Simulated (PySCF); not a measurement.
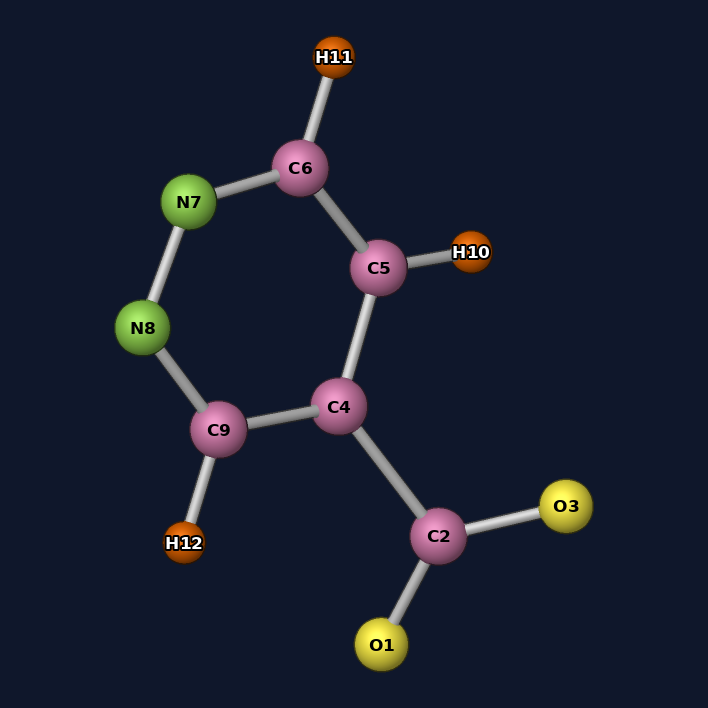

The questions are on isotropic NMR shieldings of the N atoms. Charge −1, singlet. Geometry: a frame of a GFN2-xTB molecular-dynamics simulation, not a minimum. Level of theory: GIAO PBE0/pcSseg-1 NMR shielding, non-relativistic, gas phase (PySCF 2.14.0).

List the isotropic NMR shieldings of the N atoms.

```tsv
atom	σ (ppm)
N7	−153.2
N8	−156.7
```

Run time: the PBE0/pcSseg-1 NMR shielding run behind this (12 atoms in its input) needed 61 s of wall time on one thread (processor not recorded).
